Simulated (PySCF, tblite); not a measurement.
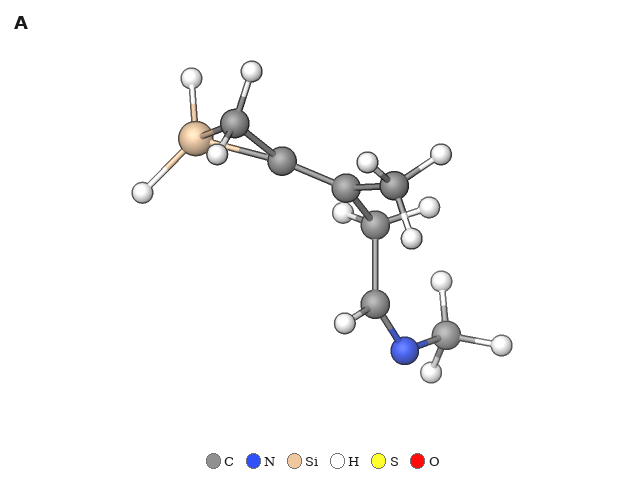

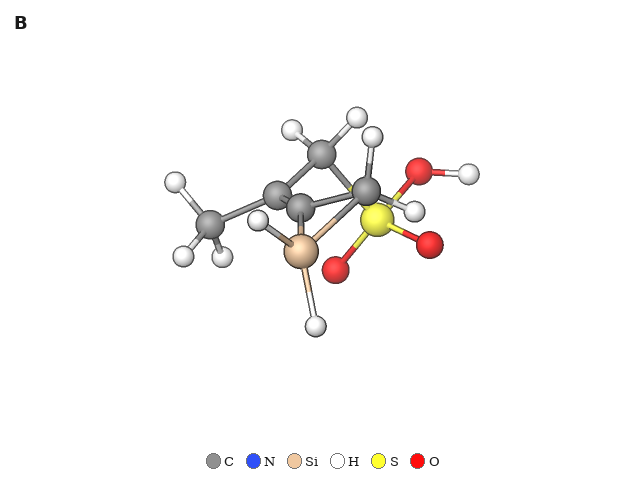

Two related species, optimised with GFN2-xTB; properties computed with PySCF 2.14.0. Both: charge 0, singlet.

### Identify both.

A is C7H13NSi (C/N=C\C/C(C)=C1/C[SiH2]1), B is C5H10O3SSi (C/C(CS(=O)(=O)O)=C1/C[SiH2]1).

Compare them. With PBE0/pcSseg-1: dipole moment (D), HOMO–LUMO gap (eV), HOMO energy (Kohn–Sham orbital) (eV), shielding of Si (ppm), Hirshfeld charge of Si (e), IAO charge of Si (e). With GFN2-xTB: mean Si–C length (Å), mean Si–H length (Å).

```
                            quantity      A      B
                   dipole moment (D)   1.80   3.05
                  HOMO–LUMO gap (eV)   6.33   6.55
HOMO energy (Kohn–Sham orbital) (eV)  −6.59  −7.34
               shielding of Si (ppm)  493.8  490.0
          Hirshfeld charge of Si (e)   0.30   0.32
                IAO charge of Si (e)   0.63   0.65
                mean Si–C length (Å)  1.875  1.874
                mean Si–H length (Å)  1.453  1.453
```

Each is one conformer, and GFN2-xTB frequency runs at these geometries show minima.

The geometry is semi-empirical. Around Si such bond lengths and angles can be off by a tenth of an ångström or more and by several degrees, and values that hang on the shape move with them.

Wall-clock times with 20 to 22 atoms in the input: PBE0/pcSseg-1 NMR shielding in PySCF (2 runs), 1.7 min each. They ran on one thread of Arm Neoverse N1. The hosts were shared with other jobs.
